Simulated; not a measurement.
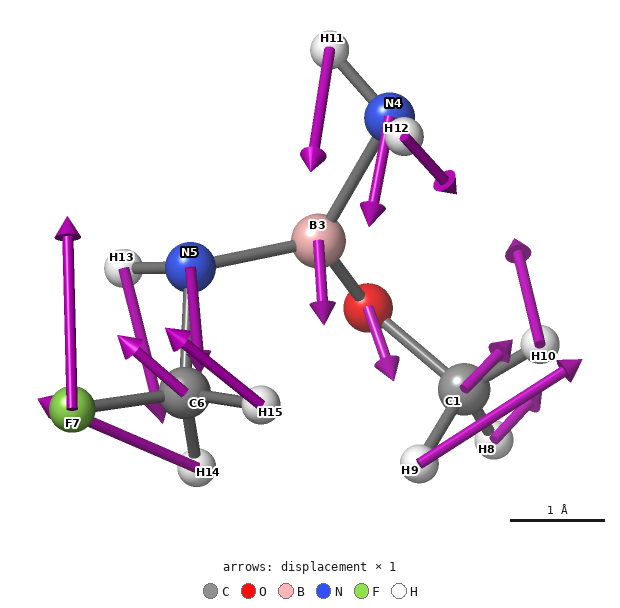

This is a relaxation of C₂H₈BFN₂O. The starting structure is drawn; purple arrows show the displacements, at their true length. The two geometries are superimposed by the best rigid fit.

A ball-and-stick model, seen from a free direction.

The run was meant to prepare an end point of a later path (inversion) calculation, from a guessed geometry; whether the relaxed structure still is that end point isn't judged here.

Level of theory: RKS B3LYP/def2-SVP. Settings: no spin polarisation; force threshold 0.015 eV/Å; at most 40 steps.

Describe the change and its energy.

Answer. After 23 geometry steps the energy has fallen by 68.3 kcal/mol. The largest force component goes from 4.7 to 0.0068 eV/Å. The largest moves after the best rigid fit, 2.17 Å, are those of F and H atoms. Largest moves by element: F 2.17 Å, H 2.17 Å, N 1.29 Å, C 0.99 Å, B 0.94 Å, O 0.92 Å. Some distances before and after: B–N 1.622 → 1.419 Å, C–H 1.185 → 1.107 Å, B–O 1.453 → 1.377 Å, B–N 1.514 → 1.442 Å. Among the angles between lasting bonds that change: B–N–H 104.0° → 123.6°, B–N–H 105.2° → 121.7°, C–O–B 108.5° → 122.4°. Among other motions, groups turn about B–O by about 80°.

Cost: the B3LYP/def2-SVP relaxation behind this (15 atoms in its input) needed 99 s on 2 threads of Intel Xeon Platinum 8488C (Sapphire Rapids), with a peak memory of 0.41 GiB. Launch command: `dft run input.yaml --threads 2 --pin off --max-ram 3072MiB --backend cpu --events-out ev --progress --plain --runs-dir out`. The host was shared, so the time is rough. The program was a development build.
